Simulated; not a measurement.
**Run report: CsReAs4, geometry relaxation (part 1 of 3)**

CsReAs4 (P6/mmm, 6 atoms in the cell), computed with DFT PBE, scalar-relativistic, plane waves, PAW, no spin polarisation.

The structure was made by a generator, so it may or may not be a known phase.

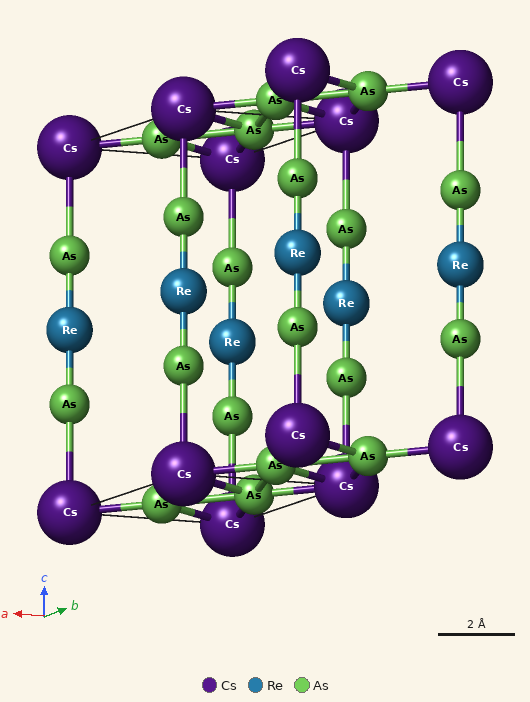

*The starting structure (ball-and-stick view of the cell of the calculation, repeated 1 × 2 × 1, seen at an oblique angle).*

Near neighbours in the crystal (not all of them lie inside the picture): Cs has 8 As at 2.54 to 3.00 Å; Re has 2 As at 2.06 Å; As has 1 Cs at 3.00 Å and 1 Re at 2.06 Å; As has 3 As at 2.54 Å and 3 Cs at 2.54 Å.

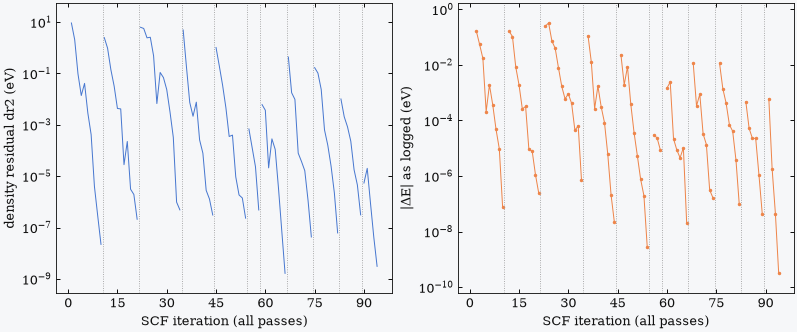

*Convergence of the self-consistent field: density residual dr2 and size of the energy change against the SCF iteration. The dotted lines part the SCF passes of the relaxation: geometry steps, rejected trials and re-solves on a re-selected basis.*

The 11 passes take 4 to 13 iterations each, 94 in all.

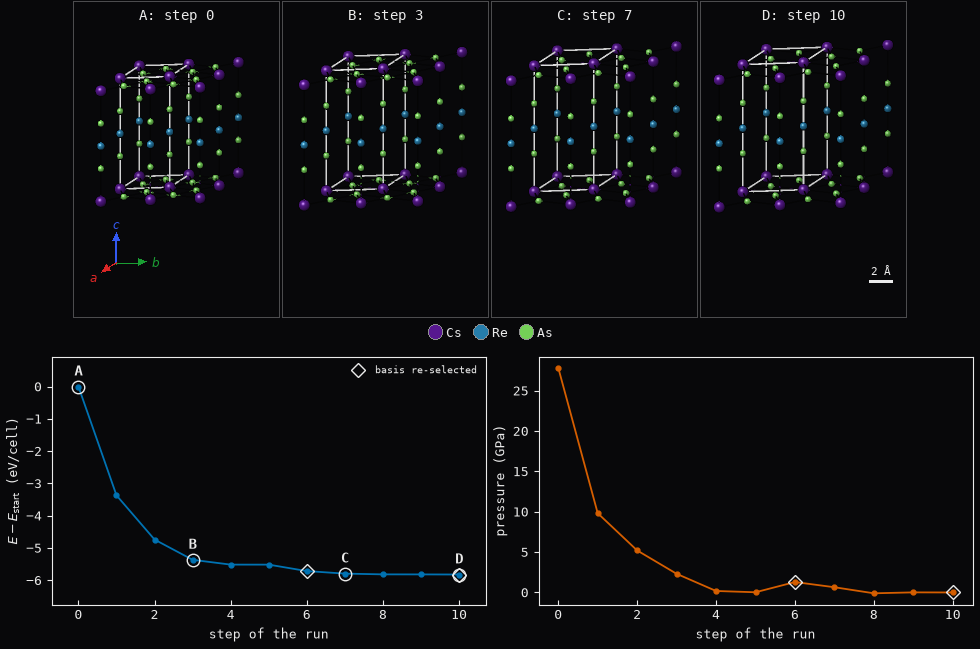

*Frames of the relaxation (ball-and-stick view of the cell of the calculation, repeated 2 × 2 × 1, seen slightly off an axis) above the curves, on which the letters mark them (the first geometry is step 0 here and step 1 in the log).*

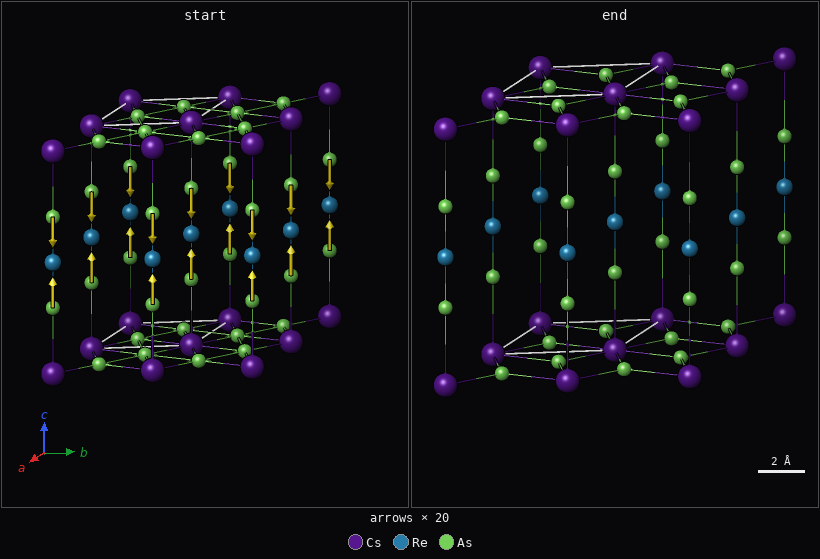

*Before (left) and after (right) the relaxation, at one scale (ball-and-stick view of the cell of the calculation, repeated 2 × 2 × 1, seen slightly off an axis). The yellow arrows give the displacements (without the part carried along by the change of the cell), magnified 20 times.*

The energy falls by 5.819 eV per cell of the calculation in 8 geometry steps. The largest force component goes from 6.7 to 0.0035 eV/Å. The pressure goes from 27.84 to 0.00 GPa. 1 further SCF at an unchanged geometry re-selected the plane-wave basis for the new cell. The largest moves relative to the cell, 0.073 Å, are those of As3 and As4. Re and Cs stay in place. The volume changes by +72.4 %, with a = b 4.399 → 5.389 Å (+22.5 %), c 10.124 → 11.635 Å (+14.9 %). Among the contacts that change: Cs1–As5 2.540 → 3.111 Å, As5–As6 2.540 → 3.111 Å, Cs1–As3 2.997 → 3.517 Å, Re2–As3 2.065 → 2.300 Å. The space group stays P6/mmm (No. 191). The energy change given includes the shifts at the re-selections in mid-walk, which come without any move. A last SCF at the same geometry on a re-selected plane-wave basis shifts the energy by −3.4 meV per cell of the calculation. (Atoms are counted from 1 in the order of the input.)

The input and output of the run follow.

Input file:
```yaml
crystal:
  lattice:
    - [4.39882213, 0.0, 0.0]
    - [-2.19941107, 3.80949171, 0.0]
    - [0.0, 0.0, 10.12418548]
  atoms:
    - { symbol: Cs, position: [0.0, 0.0, 0.0] }
    - { symbol: Re, position: [0.0, 0.0, 0.5] }
    - { symbol: As, position: [0.0, 0.0, 0.70394041] }
    - { symbol: As, position: [0.0, 0.0, 0.29605959] }
    - { symbol: As, position: [0.33333333, 0.66666667, 0.0] }
    - { symbol: As, position: [0.66666667, 0.33333333, 0.0] }
basis:
  ecutwfc: 420
kpoints:
  mp_grid: { grid: [6, 6, 2] }
hamiltonian:
  xc: pbe
scf:
  occupations: { method: gaussian, width: 0.1 }
  lower_state_search: "off"
output:
  forces: true
  stress: true
  eigenvalues: true
relax:
  adjacent_minimum: "off"
  f_tol: 0.04
  max_steps: 70
  cell: { stress_tol: 0.4 }
```

Launch command:
```bash
dft run input.yaml --threads 1 --pin off --max-ram 2560MiB --backend cpu --events-out ev --progress --plain --runs-dir out
```

The program's output:
```
Engine: dft, aarch64-unknown-linux-gnu
Pseudopotentials: kind: paw
Pseudopotential: Cs, paw, valence charge 9, recommended cutoff 420 eV (normal), Cs.paw
Pseudopotential: Re, paw, valence charge 15, recommended cutoff 420 eV (normal), Re.paw
Pseudopotential: As, paw, valence charge 15, recommended cutoff 420 eV (normal), As.paw
Functional definition: PBE
  parameter kappa = 0.804
  parameter beta = 0.06672455060314922
  exchange = pbe_x(kappa = kappa, mu = beta*pi^2/3)
  correlation = pbe_c(beta = beta)
Crystal: 6 atoms, lattice volume = 169.654 Å³
Basis set: ecut = 420 eV, 3339 PW (Γ), exchange–correlation on 60×60×144 points (8 copies of the dense FFT grid, shifted against one another)
Bands: 51, of which v1, the nominal top of the filled ones, is band 42 counted from 1 (41 counted from 0)
Symmetry: 24 space group operations
Space group: P6/mmm (ITA 191), of the structure as read, at distance tolerance 5.5e-5 Å
k-points: 14 of 72
Non-local potential: Cs, projectors of the file, l = 0: 3, l = 1: 2, l = 2: 2, l = 3: 2
Non-local potential: Re, projectors of the file, l = 0: 3, l = 1: 2, l = 2: 2, l = 3: 1
Non-local potential: As, projectors of the file, l = 0: 2, l = 1: 2, l = 2: 3, l = 3: 1
PAW form: soft (Blöchl's): semilocal exchange-correlation on the pseudo side does not see the compensation charge
PAW one-centre angular grid: Cs, 194 points (default); XC on 64 Gauss nodes
PAW one-centre angular grid: Re, 590 points (default); XC on 64 Gauss nodes
PAW one-centre angular grid: As, 590 points (default); XC on 64 Gauss nodes
Initial density: superposition of atomic densities (neutral atoms: chi_scale 0, normalization atom), corrected by the library's trained network
Initial wavefunctions: pseudopotential atomic-orbital guess
Functional: x = pbe(κ = 0.804, μ = 0.2195149727645171), c = pbe(β = 0.06672455060314922)
SCF iter   1: F=—  HF=-35945.856872 eV  |F-HF|=—  |Δ(HF+E_count)|=         —  Δρ=3.24e-2  dr2=9.21e0  ethr=1.77e-3  ⟨swp⟩=8.7  Hψ=3019  notcnv=0
preconditioner: auto → LDOS  [metal: Δε(μ)=0.023 eV  Ē_g=7.961 eV  σ=0.100 eV  W_gap=0.13  n_scr=36 (ndim 8)  ℏωp=16.6 eV  f_vac=0.137  D(μ)=7.35/eV (n_scr^D=50)  β→1.0]
SCF iter   2: F=—  HF=-35945.691241 eV  |F-HF|=—  |Δ(HF+E_count)|=   1.66e-1  Δρ=2.09e-2  dr2=2.05e0  ethr=1.77e-3  ⟨swp⟩=2.7  Hψ=1048  notcnv=0  defer=25
SCF iter   3: F=—  HF=-35945.636239 eV  |F-HF|=—  |Δ(HF+E_count)|=   5.50e-2  Δρ=2.77e-3  dr2=9.55e-2  ethr=1.77e-3  ⟨swp⟩=2.0  Hψ=826  notcnv=0  defer=25
SCF iter   4: F=—  HF=-35945.619043 eV  |F-HF|=—  |Δ(HF+E_count)|=   1.72e-2  Δρ=1.43e-3  dr2=1.38e-2  ethr=1.14e-4  ⟨swp⟩=1.7  Hψ=858  notcnv=0  defer=24
SCF iter   5: F=—  HF=-35945.619254 eV  |F-HF|=—  |Δ(HF+E_count)|=   2.10e-4  Δρ=1.81e-3  dr2=4.09e-2  ethr=1.64e-5  ⟨swp⟩=2.0  Hψ=939  notcnv=0  defer=24  recentre
SCF iter   6: F=—  HF=-35945.617342 eV  |F-HF|=—  |Δ(HF+E_count)|=   1.91e-3  Δρ=6.25e-4  dr2=2.85e-3  ethr=1.64e-5  ⟨swp⟩=2.0  Hψ=923  notcnv=0  defer=24
SCF iter   7: F=—  HF=-35945.616975 eV  |F-HF|=—  |Δ(HF+E_count)|=   3.67e-4  Δρ=2.00e-4  dr2=4.15e-4  ethr=3.39e-6  ⟨swp⟩=2.1  Hψ=932  notcnv=0  defer=24
SCF iter   8: F=—  HF=-35945.616927 eV  |F-HF|=—  |Δ(HF+E_count)|=   4.79e-5  Δρ=3.38e-5  dr2=4.01e-6  ethr=4.94e-7  ⟨swp⟩=2.0  Hψ=854  notcnv=0  defer=24
SCF iter   9: F=—  HF=-35945.616917 eV  |F-HF|=—  |Δ(HF+E_count)|=   9.51e-6  Δρ=9.00e-6  dr2=2.86e-7  ethr=4.78e-9  ⟨swp⟩=2.0  Hψ=1226  notcnv=0  defer=24
SCF iter  10: F=-35945.616918 eV  HF=-35945.616918 eV  |F-HF|=3.63e-8  |Δ(HF+E_count)|=   7.83e-8  Δρ=3.58e-6  dr2=2.20e-8  ethr=1.19e-10  ⟨swp⟩=10.0  Hψ=2975  notcnv=0
SCF 1 converged in 10 iterations: F = -35945.616918 eV  dr2 = 2.20e-8
  greatest PAW one-centre occupation: 1.000 electrons in one spin orbital (limit 2), on the As atom at site 3 (counted from 0), in its partial waves of l = 2
relax step   1: F+E_penalty+E_count = -35945.61691757 eV  Δ(F+E_penalty+E_count) = +0.000e0 eV  max|allowed force component| = 6.684e0 eV/Å  Δτ_max = 0.0000 Å  P = +27.840 GPa  Ω = 169.654 Å³  (10 SCF iters, dr2 threshold 1.00e-7 eV, accepted)
Crystal: 6 atoms, lattice volume = 193.814 Å³
Basis set: ecut = 420 eV, 3821 PW (Γ), exchange–correlation on 60×60×144 points (8 copies of the dense FFT grid, shifted against one another)
Initial density: handed on by an earlier stage of this run
Initial wavefunctions: those handed on with the density
iter 1 solved again at ethr=2.95e-3 eV; its pass at ethr=3.10e-3 eV (dr2=2.48e0 eV) is discarded
SCF iter   1: F=—  HF=-35949.264039 eV  |F-HF|=—  |Δ(HF+E_count)|=         —  Δρ=1.73e-2  dr2=2.48e0  ethr=2.95e-3  ⟨swp⟩=1.0  Hψ=3640  notcnv=0
preconditioner: auto → LDOS  [metal: Δε(μ)=0.030 eV  Ē_g=7.220 eV  σ=0.100 eV  W_gap=0.17  n_scr=36 (ndim 8)  ℏωp=15.6 eV  f_vac=0.161  D(μ)=12.40/eV (n_scr^D=148)  β→1.0]
SCF iter   2: F=—  HF=-35949.102495 eV  |F-HF|=—  |Δ(HF+E_count)|=   1.62e-1  Δρ=1.52e-2  dr2=9.64e-1  ethr=2.95e-3  ⟨swp⟩=2.1  Hψ=966  notcnv=0
SCF iter   3: F=—  HF=-35948.997930 eV  |F-HF|=—  |Δ(HF+E_count)|=   1.05e-1  Δρ=3.94e-3  dr2=1.41e-1  ethr=1.15e-3  ⟨swp⟩=2.1  Hψ=931  notcnv=0  defer=31
SCF iter   4: F=—  HF=-35948.989471 eV  |F-HF|=—  |Δ(HF+E_count)|=   8.46e-3  Δρ=2.10e-3  dr2=3.21e-2  ethr=1.68e-4  ⟨swp⟩=1.4  Hψ=688  notcnv=0  defer=31
SCF iter   5: F=—  HF=-35948.987568 eV  |F-HF|=—  |Δ(HF+E_count)|=   1.90e-3  Δρ=8.67e-4  dr2=4.32e-3  ethr=3.82e-5  ⟨swp⟩=1.9  Hψ=761  notcnv=0  defer=31
SCF iter   6: F=—  HF=-35948.987829 eV  |F-HF|=—  |Δ(HF+E_count)|=   2.61e-4  Δρ=5.55e-4  dr2=4.15e-3  ethr=5.15e-6  ⟨swp⟩=2.0  Hψ=1179  notcnv=0  defer=31
SCF iter   7: F=—  HF=-35948.987511 eV  |F-HF|=—  |Δ(HF+E_count)|=   3.18e-4  Δρ=1.21e-4  dr2=2.80e-5  ethr=4.94e-6  ⟨swp⟩=1.0  Hψ=683  notcnv=0  defer=31
SCF iter   8: F=—  HF=-35948.987502 eV  |F-HF|=—  |Δ(HF+E_count)|=   9.03e-6  Δρ=1.18e-4  dr2=2.24e-4  ethr=3.33e-8  ⟨swp⟩=2.0  Hψ=1230  notcnv=0  defer=31
SCF iter   9: F=—  HF=-35948.987494 eV  |F-HF|=—  |Δ(HF+E_count)|=   7.90e-6  Δρ=3.25e-5  dr2=3.10e-6  ethr=3.33e-8  ⟨swp⟩=2.9  Hψ=1265  notcnv=0  defer=31
SCF iter  10: F=—  HF=-35948.987493 eV  |F-HF|=—  |Δ(HF+E_count)|=   1.12e-6  Δρ=2.00e-5  dr2=1.93e-6  ethr=7.14e-10  ⟨swp⟩=10.1  Hψ=3673  notcnv=0
SCF iter  11: F=-35948.987492 eV  HF=-35948.987492 eV  |F-HF|=1.73e-7  |Δ(HF+E_count)|=   2.40e-7  Δρ=7.03e-6  dr2=2.09e-7  ethr=7.14e-10  ⟨swp⟩=3.1  Hψ=3147  notcnv=0
SCF 2 converged in 11 iterations: F = -35948.987492 eV  dr2 = 2.09e-7
  greatest PAW one-centre occupation: 0.999 electrons in one spin orbital (limit 2), on the As atom at site 5 (counted from 0), in its partial waves of l = 2
relax step   2: F+E_penalty+E_count = -35948.98749216 eV  Δ(F+E_penalty+E_count) = -3.371e0 eV  max|allowed force component| = 1.195e0 eV/Å  Δτ_max = 0.1643 Å  P = +9.818 GPa  Ω = 193.814 Å³  energy of the carried Pulay correction = -3.850e-3 eV  (11 SCF iters, dr2 threshold 6.00e-7 eV, accepted)
Crystal: 6 atoms, lattice volume = 218.938 Å³
Basis set: ecut = 420 eV, 4201 PW (Γ), exchange–correlation on 60×60×144 points (8 copies of the dense FFT grid, shifted against one another)
SCF iter   1: F=—  HF=-35950.550816 eV  |F-HF|=—  |Δ(HF+E_count)|=         —  Δρ=1.89e-2  dr2=6.28e0  ethr=3.10e-3  ⟨swp⟩=8.5  Hψ=3094  notcnv=0
preconditioner: auto → LDOS  [metal: Δε(μ)=0.011 eV  Ē_g=6.915 eV  σ=0.100 eV  W_gap=0.06  n_scr=50 (ndim 8)  ℏωp=14.6 eV  f_vac=0.199  D(μ)=16.83/eV (n_scr^D=174)  β→1.0]
SCF iter   2: F=—  HF=-35950.799583 eV  |F-HF|=—  |Δ(HF+E_count)|=   2.49e-1  Δρ=1.70e-2  dr2=5.63e0  ethr=3.10e-3  ⟨swp⟩=2.4  Hψ=1019  notcnv=0  defer=28
SCF iter   3: F=—  HF=-35950.476551 eV  |F-HF|=—  |Δ(HF+E_count)|=   3.23e-1  Δρ=1.06e-2  dr2=2.43e0  ethr=3.10e-3  ⟨swp⟩=1.4  Hψ=822  notcnv=0  defer=15
SCF iter   4: F=—  HF=-35950.404276 eV  |F-HF|=—  |Δ(HF+E_count)|=   7.23e-2  Δρ=1.09e-2  dr2=2.56e0  ethr=2.89e-3  ⟨swp⟩=1.5  Hψ=771  notcnv=0  defer=12
SCF iter   5: F=—  HF=-35950.364647 eV  |F-HF|=—  |Δ(HF+E_count)|=   3.96e-2  Δρ=4.76e-3  dr2=4.85e-1  ethr=2.89e-3  ⟨swp⟩=1.0  Hψ=806  notcnv=0
SCF iter   6: F=—  HF=-35950.356791 eV  |F-HF|=—  |Δ(HF+E_count)|=   7.86e-3  Δρ=7.27e-4  dr2=6.71e-3  ethr=5.77e-4  ⟨swp⟩=1.0  Hψ=682  notcnv=0  defer=17
SCF iter   7: F=—  HF=-35950.358475 eV  |F-HF|=—  |Δ(HF+E_count)|=   1.68e-3  Δρ=2.22e-3  dr2=1.09e-1  ethr=7.99e-6  ⟨swp⟩=1.6  Hψ=992  notcnv=0  defer=17
SCF iter   8: F=—  HF=-35950.357876 eV  |F-HF|=—  |Δ(HF+E_count)|=   5.98e-4  Δρ=1.75e-3  dr2=6.89e-2  ethr=7.99e-6  ⟨swp⟩=1.9  Hψ=781  notcnv=0  defer=17
SCF iter   9: F=—  HF=-35950.356968 eV  |F-HF|=—  |Δ(HF+E_count)|=   9.08e-4  Δρ=1.02e-3  dr2=2.35e-2  ethr=7.99e-6  ⟨swp⟩=1.0  Hψ=702  notcnv=0  defer=17
SCF iter  10: F=—  HF=-35950.356558 eV  |F-HF|=—  |Δ(HF+E_count)|=   4.11e-4  Δρ=3.72e-4  dr2=3.13e-3  ethr=7.99e-6  ⟨swp⟩=1.0  Hψ=682  notcnv=0  defer=17
SCF iter  11: F=—  HF=-35950.356514 eV  |F-HF|=—  |Δ(HF+E_count)|=   4.38e-5  Δρ=1.21e-4  dr2=3.24e-4  ethr=3.73e-6  ⟨swp⟩=1.0  Hψ=682  notcnv=0  defer=17
SCF iter  12: F=—  HF=-35950.356578 eV  |F-HF|=—  |Δ(HF+E_count)|=   6.42e-5  Δρ=9.87e-6  dr2=9.74e-7  ethr=3.86e-7  ⟨swp⟩=1.0  Hψ=682  notcnv=0  defer=17
SCF iter  13: F=-35950.356578 eV  HF=-35950.356579 eV  |F-HF|=4.62e-7  |Δ(HF+E_count)|=   7.27e-7  Δρ=6.55e-6  dr2=4.86e-7  ethr=7.14e-10  ⟨swp⟩=11.1  Hψ=2995  notcnv=0
SCF 3 converged in 13 iterations: F = -35950.356578 eV  dr2 = 4.86e-7
relax step   3: F+E_penalty+E_count = -35950.35657829 eV  Δ(F+E_penalty+E_count) = -1.369e0 eV  max|allowed force component| = 2.612e-1 eV/Å  Δτ_max = 0.0925 Å  P = +5.205 GPa  Ω = 218.938 Å³  energy of the carried Pulay correction = -7.350e-3 eV  (13 SCF iters, dr2 threshold 6.00e-7 eV, accepted)
Crystal: 6 atoms, lattice volume = 242.235 Å³
Basis set: ecut = 420 eV, 4771 PW (Γ), exchange–correlation on 60×60×144 points (8 copies of the dense FFT grid, shifted against one another)
```

Time and hardware: the PBE cell relaxation behind this (6 atoms in its input) took 1.8 min on one thread of Arm Neoverse V2, with a peak memory of 0.61 GiB. The host was shared with other jobs. The program was a development build.
